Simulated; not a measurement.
# Run report: CH5AlOS, geometry relaxation

CH5AlOS, computed with RKS PBE0/def2-SVP.

The input holds or restrains some coordinates. It belongs to a series of runs on one base structure; here: pulled along the bonds that form and break, towards end B. Figures and captions count atoms from 1; the log counts them from 0 in places.

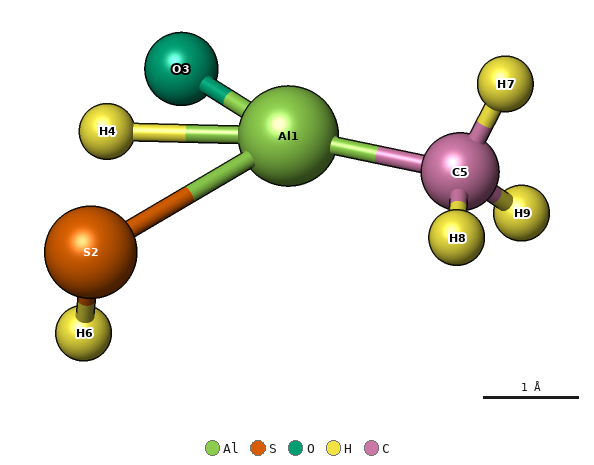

*The structure as given in the input (ball-and-stick view, seen at a tilt; atoms are numbered from 1 in the order of the input). Sticks mark near contacts.*

Bond lengths as drawn: Al–C 1.98 Å, Al–H 1.92 Å, Al–O 1.63 Å, Al–S 2.64 Å, C–H 1.09 Å and H–S 1.33 Å.

## Input file
```yaml
crystal:
  periodic: [false, false, false]
  atoms:
    - { symbol: Al, position_ang: [-0.4462, 0.1461, -0.388] }
    - { symbol: S, position_ang: [-1.1689, -0.6026, 2.0382] }
    - { symbol: O, position_ang: [-2.0319, -0.0399, -0.7267] }
    - { symbol: H, position_ang: [-2.0794, -0.2746, 0.5247] }
    - { symbol: C, position_ang: [1.4562, 0.5935, -0.7241] }
    - { symbol: H, position_ang: [-1.2254, -1.8803, 1.6709] }
    - { symbol: H, position_ang: [1.5479, 1.6147, -1.1057] }
    - { symbol: H, position_ang: [2.0584, 0.5174, 0.1849] }
    - { symbol: H, position_ang: [1.8893, -0.0743, -1.4742] }
basis:
  gaussian: { orbitals: def2-SVP }
hamiltonian:
  xc: pbe0
relax:
  f_tol: 0.15
  max_steps: 25
  restrain:
    - { distance: [3, 1], at: 1.36, k: 30.0 }
    - { distance: [0, 1], at: 3.56, k: 30.0 }
    - { distance: [3, 2], at: 2.27, k: 30.0 }
```

Launch command:
```bash
dft run input.yaml --threads 2 --pin off --max-ram 3072MiB --backend cpu --events-out ev --progress --plain --runs-dir out
```

## What the program printed
```
The last accepted step is kept in [file] (removed where the run ends without a failure and the disk answers)
Engine: dft, aarch64-unknown-linux-gnu
Functional definition: PBE0
  parameter a = 0.25
  parameter kappa = 0.804
  parameter beta = 0.06672455060314922
  exchange = (1 - a)*pbe_x(kappa = kappa, mu = beta*pi^2/3) + a*exact_x
  correlation = pbe_c(beta = beta)
919 factors; integrals over basis functions are off by at most 3.5e-4 eV
mean field evaluation 1: about -20570.0218 eV, gradient 6.9e1 eV
mean field evaluation 2: about -20527.7806 eV, gradient 1.5e2 eV
mean field evaluation 4: about -20580.0750 eV, gradient 7.5e0 eV
mean field evaluation 8: about -20580.2281 eV, gradient 1.0e-1 eV
mean field evaluation 16: about -20580.2281 eV, gradient 7.3e-6 eV
mean field -20580.22812950 eV, -756.3094339796 hartree, gradient 7.3e-6 eV, S^2 0.000000; 0 other end points of the search recorded, 0 dependent functions left out
the calculation of the forces begins
reference -20580.22815834 eV, -756.3094350393 hartree; 24, 24 occupied and 65, 65 virtual orbitals, 919 factors
relax step   1: F+E_penalty+E_count = -20580.22812950 eV  Δ(F+E_penalty+E_count) = +0.000e0 eV  max|allowed force component| = 2.357e0 eV/Å  E_restraint = 30.43220909 eV  max|allowed force component, restraints' pulls added| = 3.802e1 eV/Å  Δτ_max = 0.0000 Å  (27 SCF iters, accepted)
  distance H 3 - S 1 = 1.7965 Å
  distance Al 0 - S 1 = 2.6399 Å
  distance H 3 - O 2 = 1.2741 Å
these checks for a lower state are left out or cut short: starts, cluster_reference, orbital_swaps, neighbouring_geometries, increment
919 factors; integrals over basis functions are off by at most 3.7e-4 eV
mean field -20579.41585440 eV, -756.2795834201 hartree, gradient 1.6e-5 eV, S^2 0.000000; 0 other end points of the search recorded, 0 dependent functions left out
the calculation of the forces begins
reference -20579.41588329 eV, -756.2795844818 hartree; 24, 24 occupied and 65, 65 virtual orbitals, 919 factors
relax step   2: F+E_penalty+E_count = -20579.41585440 eV  Δ(F+E_penalty+E_count) = +8.123e-1 eV  max|allowed force component| = 2.066e0 eV/Å  E_restraint = 13.99046888 eV  max|allowed force component, restraints' pulls added| = 2.768e1 eV/Å  Δτ_max = 0.1977 Å  (34 SCF iters, accepted)
  distance H 3 - S 1 = 1.6523 Å
  distance Al 0 - S 1 = 2.9410 Å
  distance H 3 - O 2 = 1.5888 Å
these checks for a lower state are left out or cut short: starts, cluster_reference, orbital_swaps, neighbouring_geometries, increment
919 factors; integrals over basis functions are off by at most 5.2e-4 eV
mean field evaluation 32: about -20579.2446 eV, gradient 2.4e-5 eV
mean field -20579.24463792 eV, -756.2732913307 hartree, gradient 2.4e-5 eV, S^2 0.000000; 0 other end points of the search recorded, 0 dependent functions left out
the calculation of the forces begins
reference -20579.24466664 eV, -756.2732923859 hartree; 24, 24 occupied and 65, 65 virtual orbitals, 919 factors
relax step   3: F+E_penalty+E_count = -20579.24463792 eV  Δ(F+E_penalty+E_count) = +1.712e-1 eV  max|allowed force component| = 2.431e0 eV/Å  E_restraint = 4.67002195 eV  max|allowed force component, restraints' pulls added| = 1.509e1 eV/Å  Δτ_max = 0.1949 Å  (36 SCF iters, accepted)
  distance H 3 - S 1 = 1.4906 Å
  distance Al 0 - S 1 = 3.1569 Å
  distance H 3 - O 2 = 1.9070 Å
these checks for a lower state are left out or cut short: starts, cluster_reference, orbital_swaps, neighbouring_geometries, increment
919 factors; integrals over basis functions are off by at most 7.7e-4 eV
mean field -20579.18098966 eV, -756.2709523000 hartree, gradient 1.3e-5 eV, S^2 0.000000; 0 other end points of the search recorded, 0 dependent functions left out
the calculation of the forces begins
reference -20579.18101825 eV, -756.2709533506 hartree; 24, 24 occupied and 65, 65 virtual orbitals, 919 factors
relax step   4: F+E_penalty+E_count = -20579.18098966 eV  Δ(F+E_penalty+E_count) = +6.365e-2 eV  max|allowed force component| = 2.001e0 eV/Å  E_restraint = 0.25070588 eV  max|allowed force component, restraints' pulls added| = 2.909e0 eV/Å  Δτ_max = 0.1954 Å  (31 SCF iters, accepted)
  distance H 3 - S 1 = 1.3547 Å
  distance Al 0 - S 1 = 3.4412 Å
  distance H 3 - O 2 = 2.2192 Å
these checks for a lower state are left out or cut short: starts, cluster_reference, orbital_swaps, neighbouring_geometries, increment
919 factors; integrals over basis functions are off by at most 7.2e-4 eV
mean field -20579.29169380 eV, -756.2750206023 hartree, gradient 2.6e-5 eV, S^2 0.000000; 0 other end points of the search recorded, 0 dependent functions left out
the calculation of the forces begins
reference -20579.29172282 eV, -756.2750216685 hartree; 24, 24 occupied and 65, 65 virtual orbitals, 919 factors
relax step   5: F+E_penalty+E_count = -20579.29169380 eV  Δ(F+E_penalty+E_count) = -1.107e-1 eV  max|allowed force component| = 9.363e-1 eV/Å  E_restraint = 0.00578741 eV  max|allowed force component, restraints' pulls added| = 8.086e-1 eV/Å  Δτ_max = 0.1946 Å  (30 SCF iters, accepted)
  distance H 3 - S 1 = 1.3687 Å
  distance Al 0 - S 1 = 3.5465 Å
  distance H 3 - O 2 = 2.2813 Å
these checks for a lower state are left out or cut short: starts, cluster_reference, orbital_swaps, neighbouring_geometries, increment
919 factors; integrals over basis functions are off by at most 7.7e-4 eV
mean field -20579.32783798 eV, -756.2763488765 hartree, gradient 1.8e-5 eV, S^2 0.000000; 0 other end points of the search recorded, 0 dependent functions left out
the calculation of the forces begins
reference -20579.32786727 eV, -756.2763499527 hartree; 24, 24 occupied and 65, 65 virtual orbitals, 919 factors
relax step   6: F+E_penalty+E_count = -20579.32783798 eV  Δ(F+E_penalty+E_count) = -3.614e-2 eV  max|allowed force component| = 2.974e-1 eV/Å  E_restraint = 0.00163466 eV  max|allowed force component, restraints' pulls added| = 2.049e-1 eV/Å  Δτ_max = 0.2000 Å  (30 SCF iters, accepted)
  distance H 3 - S 1 = 1.3637 Å
  distance Al 0 - S 1 = 3.5503 Å
  distance H 3 - O 2 = 2.2715 Å
these checks for a lower state are left out or cut short: starts, cluster_reference, orbital_swaps, neighbouring_geometries, increment
919 factors; integrals over basis functions are off by at most 7.8e-4 eV
mean field -20579.32924933 eV, -756.2764007425 hartree, gradient 6.8e-6 eV, S^2 0.000000; 0 other end points of the search recorded, 0 dependent functions left out
the calculation of the forces begins
reference -20579.32927866 eV, -756.2764018204 hartree; 24, 24 occupied and 65, 65 virtual orbitals, 919 factors
relax step   7: F+E_penalty+E_count = -20579.32924933 eV  Δ(F+E_penalty+E_count) = -1.411e-3 eV  max|allowed force component| = 3.630e-1 eV/Å  E_restraint = 0.00117717 eV  max|allowed force component, restraints' pulls added| = 3.039e-1 eV/Å  Δτ_max = 0.0259 Å  (31 SCF iters, accepted)
  distance H 3 - S 1 = 1.3620 Å
  distance Al 0 - S 1 = 3.5520 Å
  distance H 3 - O 2 = 2.2667 Å
these checks for a lower state are left out or cut short: starts, cluster_reference, orbital_swaps, neighbouring_geometries, increment
919 factors; integrals over basis functions are off by at most 7.9e-4 eV
mean field evaluation 64: about -20579.3307 eV, gradient 9.4e-2 eV
mean field -20579.33074608 eV, -756.2764557469 hartree, gradient 2.6e-5 eV, S^2 0.000000; 0 other end points of the search recorded, 0 dependent functions left out
the calculation of the forces begins
reference -20579.33077541 eV, -756.2764568248 hartree; 24, 24 occupied and 65, 65 virtual orbitals, 919 factors
relax step   8: F+E_penalty+E_count = -20579.33074608 eV  Δ(F+E_penalty+E_count) = -1.497e-3 eV  max|allowed force component| = 2.536e-1 eV/Å  E_restraint = 0.00108504 eV  max|allowed force component, restraints' pulls added| = 4.509e-2 eV/Å  Δτ_max = 0.0360 Å  (29 SCF iters, accepted)
  distance H 3 - S 1 = 1.3615 Å
  distance Al 0 - S 1 = 3.5523 Å
  distance H 3 - O 2 = 2.2668 Å
```

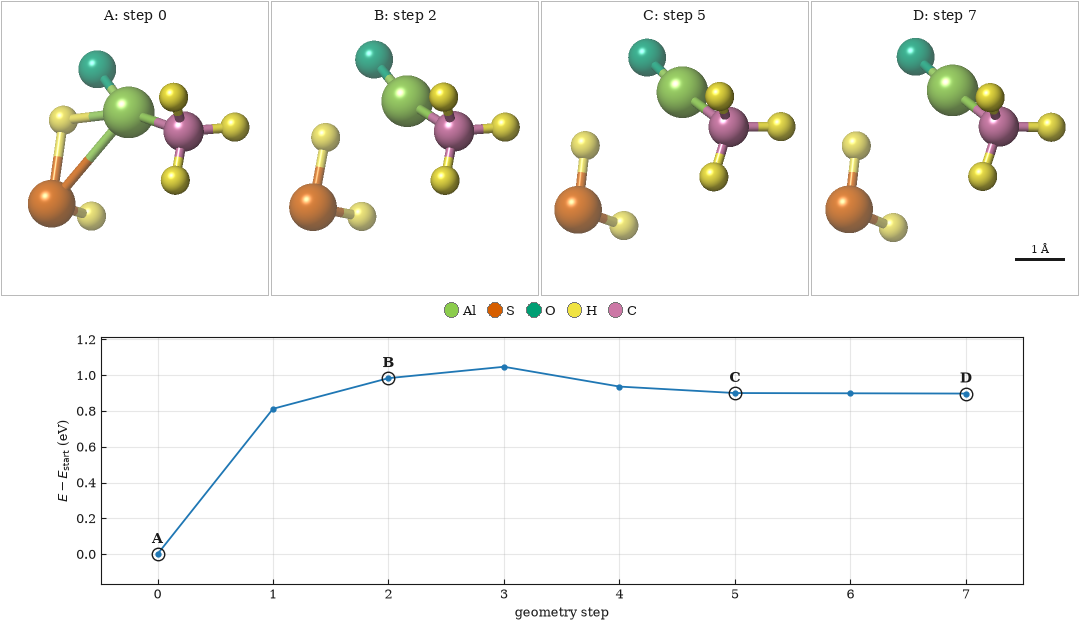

*Frames of the restrained relaxation (ball-and-stick view, seen at a tilt) above the curves, on which the letters mark them (the first geometry is step 0 here and step 1 in the log).*

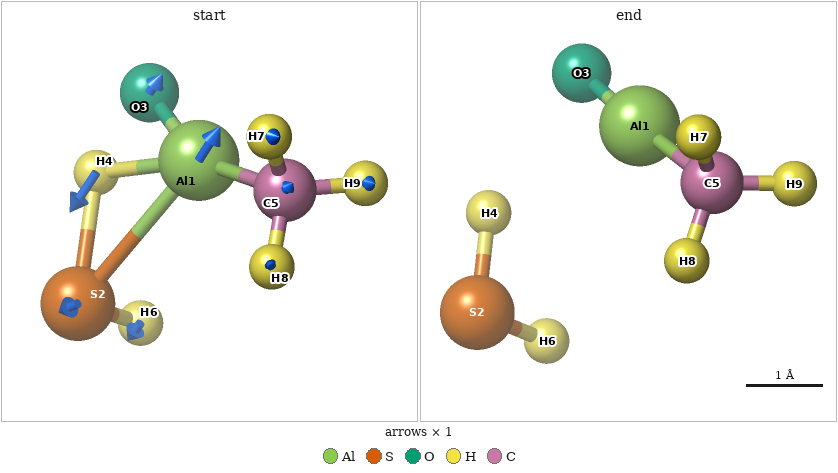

*Before (left) and after (right) the restrained relaxation, at one scale (ball-and-stick view, seen at a tilt). The blue arrows give the displacements, at true length.*

The energy rises by 0.897 eV in 7 geometry steps. Largest force component: 2.4 eV/Å at the start, 0.25 eV/Å at the end. H4 moves most after the best rigid fit: 0.67 Å. Largest moves by element: H 0.67 Å, Al 0.57 Å, S 0.41 Å, O 0.34 Å, C 0.18 Å. Distances before and after: Al1–H4 1.918 → 2.874 Å, Al1–S2 2.640 → 3.552 Å, S2–H4 1.796 → 1.362 Å, Al1–C5 1.983 → 1.936 Å. New bonds form: S2–H4 (1.80 → 1.36 Å). Among the angles that change: O3–Al1–C5 157.3° → 177.1°, H4–S2–H6 85.5° → 92.0°. (Atoms are counted from 1 in the order of the input.)

```
919 factors; integrals over basis functions are off by at most 7.9e-4 eV
mean field -20579.33074608 eV, -756.2764557469 hartree, gradient 2.6e-5 eV, S^2 0.000000; 1 other end points of the search recorded, 0 dependent functions left out
the calculation of the forces begins
reference -20579.33077541 eV, -756.2764568248 hartree; 24, 24 occupied and 65, 65 virtual orbitals, 919 factors
Total energy: -20579.33077541 eV, -756.2764568248 hartree
Atom 0 at    -0.363527     0.333923    -0.914614 Å, force    -0.099443    -0.068191     0.253603 eV/Å
Atom 1 at    -1.463028    -0.746390     2.285816 Å, force     0.074385     0.022917    -0.176958 eV/Å
Atom 2 at    -1.952289     0.091757    -1.022854 Å, force     0.022229    -0.023985     0.066006 eV/Å
Atom 3 at    -2.179060    -0.480140     1.158817 Å, force     0.006068     0.061701    -0.126153 eV/Å
Atom 4 at     1.543469     0.664103    -0.874223 Å, force    -0.008773    -0.002663    -0.042570 eV/Å
Atom 5 at    -1.352843    -2.053128     1.964043 Å, force     0.010443     0.011278     0.015406 eV/Å
Atom 6 at     1.762775     1.696265    -1.188164 Å, force     0.006573    -0.000370    -0.000695 eV/Å
Atom 7 at     1.934606     0.518188     0.144096 Å, force    -0.021421    -0.005484     0.010002 eV/Å
Atom 8 at     2.069897    -0.024579    -1.552917 Å, force     0.009938     0.004798     0.001359 eV/Å
Dipole moment:     0.953390    -0.001207    -0.098600 e Å
```

## Trajectory as extended XYZ (Å, eV, eV/Å), 8 frames, from step=1 to step=8
```
9
Properties=species:S:1:pos:R:3:forces:R:3 step=1 energy=-20580.22813
Al   -0.4462    0.1461   -0.3880    2.0867  -0.1520   1.6446
S    -1.1689   -0.6026    2.0382    0.4226   0.9154  -0.9306
O    -2.0319   -0.0399   -0.7267   -1.3743  -0.4594   1.9060
H    -2.0794   -0.2746    0.5247   -0.4392   0.3948  -2.3570
C     1.4562    0.5935   -0.7241   -0.8185  -0.1006  -0.1129
H    -1.2254   -1.8803    1.6709    0.0648  -0.5995  -0.1184
H     1.5479    1.6147   -1.1057    0.0011   0.2636  -0.1107
H     2.0584    0.5174    0.1849   -0.0283  -0.0725   0.2846
H     1.8893   -0.0743   -1.4742    0.0851  -0.1898  -0.2056
9
Properties=species:S:1:pos:R:3:forces:R:3 step=2 energy=-20579.41585
Al   -0.4061    0.1932   -0.5485   -0.9168  -0.3727   0.9214
S    -1.2670   -0.6340    2.1393   -0.4377   0.7360  -2.0660
O    -2.0214   -0.0152   -0.8461    0.6501  -0.1173   1.2484
H    -2.0396   -0.3122    0.7146    0.4451   0.1041   0.0471
C     1.4617    0.5966   -0.7314   -0.0175  -0.0177   0.0060
H    -1.2247   -1.8871    1.6697    0.1142  -0.4297   0.0966
H     1.5495    1.6184   -1.1076    0.1052   0.3148  -0.1519
H     2.0559    0.5164    0.1872   -0.1358  -0.0578   0.1473
H     1.8917   -0.0761   -1.4772    0.1931  -0.1598  -0.2488
9
Properties=species:S:1:pos:R:3:forces:R:3 step=3 energy=-20579.24464
Al   -0.3849    0.2290   -0.6754   -2.4307  -0.4741   0.3112
S    -1.3405   -0.6571    2.2000   -0.5588   0.3541  -2.0304
O    -2.0094    0.0109   -0.9692    1.7093   0.1293   0.7126
H    -2.0084   -0.3486    0.9036    0.4042   0.0620   0.9867
C     1.4659    0.5975   -0.7327    0.4646   0.0864  -0.0396
H    -1.2230   -1.8912    1.6724    0.1483  -0.2663   0.2877
H     1.5515    1.6211   -1.1088    0.1862   0.2740  -0.1433
H     2.0542    0.5157    0.1893   -0.1742  -0.0618   0.1402
H     1.8946   -0.0772   -1.4792    0.2511  -0.1035  -0.2251
9
Properties=species:S:1:pos:R:3:forces:R:3 step=4 energy=-20579.18099
Al   -0.3781    0.2730   -0.8430   -2.0005  -0.4148   0.3758
S    -1.4315   -0.7030    2.2843    0.2466  -0.3009  -0.4674
O    -1.9870    0.0390   -1.0836    1.3268   0.1477   0.3153
H    -1.9944   -0.3738    1.0968   -0.4249   0.4507  -0.2756
C     1.4800    0.6024   -0.7431    0.3739   0.1131  -0.2001
H    -1.2137   -1.9039    1.6956    0.1207  -0.1040   0.4143
H     1.5690    1.6307   -1.1147    0.3076   0.1839  -0.1149
H     2.0426    0.5122    0.1950   -0.2742  -0.0748   0.1098
H     1.9130   -0.0767   -1.4873    0.3241  -0.0009  -0.1572
9
Properties=species:S:1:pos:R:3:forces:R:3 step=5 energy=-20579.29169
Al   -0.3623    0.3010   -0.8925   -0.9363  -0.2617   0.3985
S    -1.4828   -0.7497    2.3042    0.0754   0.0227  -0.3691
O    -1.9564    0.0403   -1.0519    0.5444   0.0918   0.1197
H    -2.1698   -0.3754    1.1811    0.0625  -0.0905  -0.0030
C     1.5207    0.6315   -0.8111    0.2737   0.1386  -0.2695
H    -1.2306   -1.9806    1.7962   -0.0798   0.1168   0.0683
H     1.6745    1.6661   -1.1624    0.1392  -0.0310   0.0508
H     2.0012    0.5094    0.1726   -0.1929  -0.0217  -0.0421
H     2.0054   -0.0425   -1.5363    0.1139   0.0350   0.0465
9
Properties=species:S:1:pos:R:3:forces:R:3 step=6 energy=-20579.32784
Al   -0.3499    0.3211   -0.8819   -0.2974  -0.1301   0.2335
S    -1.4828   -0.7574    2.3053    0.0652  -0.0272  -0.2726
O    -1.9346    0.0636   -1.0290    0.0763  -0.0002   0.1124
H    -2.1738   -0.4462    1.1716    0.0106   0.0452  -0.0851
C     1.5456    0.6630   -0.8654    0.1087   0.0452  -0.0434
H    -1.3696   -2.0499    1.9221    0.0079   0.0690   0.0556
H     1.7322    1.6964   -1.1983    0.0496  -0.0154   0.0064
H     1.9807    0.5324    0.1375   -0.0561  -0.0063  -0.0165
H     2.0522   -0.0231   -1.5620    0.0354   0.0198   0.0097
9
Properties=species:S:1:pos:R:3:forces:R:3 step=7 energy=-20579.32925
Al   -0.3565    0.3220   -0.8859   -0.0720  -0.0680   0.1643
S    -1.4813   -0.7668    2.3026    0.0749   0.3630  -0.0893
O    -1.9397    0.0666   -1.0273   -0.0189  -0.0200   0.1223
H    -2.1651   -0.4483    1.1685   -0.0130   0.0107  -0.1290
C     1.5464    0.6679   -0.8774    0.0287   0.0112   0.0134
H    -1.3802   -2.0531    1.9455    0.0181  -0.2854  -0.0851
H     1.7524    1.7014   -1.1975   -0.0040  -0.0140   0.0062
H     1.9561    0.5280    0.1350   -0.0098  -0.0004  -0.0100
H     2.0680   -0.0175   -1.5635   -0.0041   0.0029   0.0073
9
Properties=species:S:1:pos:R:3:forces:R:3 step=8 energy=-20579.33075
Al   -0.3635    0.3339   -0.9146   -0.0994  -0.0682   0.2536
S    -1.4630   -0.7464    2.2858    0.0744   0.0229  -0.1770
O    -1.9523    0.0918   -1.0229    0.0222  -0.0240   0.0660
H    -2.1791   -0.4801    1.1588    0.0061   0.0617  -0.1262
C     1.5435    0.6641   -0.8742   -0.0088  -0.0027  -0.0426
H    -1.3528   -2.0531    1.9640    0.0104   0.0113   0.0154
H     1.7628    1.6963   -1.1882    0.0066  -0.0004  -0.0007
H     1.9346    0.5182    0.1441   -0.0214  -0.0055   0.0100
H     2.0699   -0.0246   -1.5529    0.0099   0.0048   0.0014
```

## Summary

```csv
quantity,value
outcome,converged under the restraints of the input
total energy,−20579.3308 eV
mean-field energy,−20579.3308 eV
"largest force (length of the vector) at the end, held atoms and coordinates included",0.281 eV/Å
hardware,"2 threads of Arm Neoverse V1, 24 GiB of memory available, shared host"
wall time,19 s (CPU time 36 s)
peak memory,0.17 GiB
```
